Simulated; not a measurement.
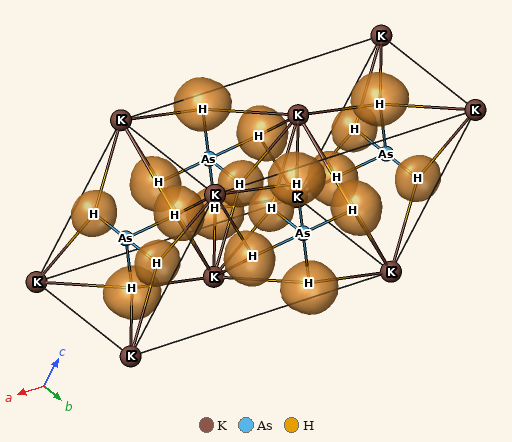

Figure 1: KAsH$_{6}$. Isosurface of the electron localisation function at 0.9 (orange), seen at an oblique angle. Core shells and regions of very low density are left out. Sticks mark near contacts.

Space group C2/m (the run itself found P-1); a cell that goes back to a database of computed crystals (as listed there, or changed since), not necessarily the ambient phase; started from the CuSnF6-2 prototype, which need not be the ambient phase.

Theory: DFT, r2SCAN+rVV10, plane waves, PAW.

Identify the bonds, lone pairs and shells in this picture.

The surface consists of twelve regions around hydrogen nuclei, counted in one cell of 16 atoms. Regions shared between cells count once. Profiles from the grid: As–H (1.60 Å): the ELF climbs to about 1 towards the hydrogen, as it does in any bond to H. K–H (2.66 Å): the ELF climbs to about 1 towards the hydrogen.

The r2SCAN+rVV10 single point behind this (8 atoms in its input) needed 29 s (wall time) on 4 threads of Arm Neoverse V1, with a peak memory of 1.1 GiB. The host was shared, so the time is rough. The program was a development build.
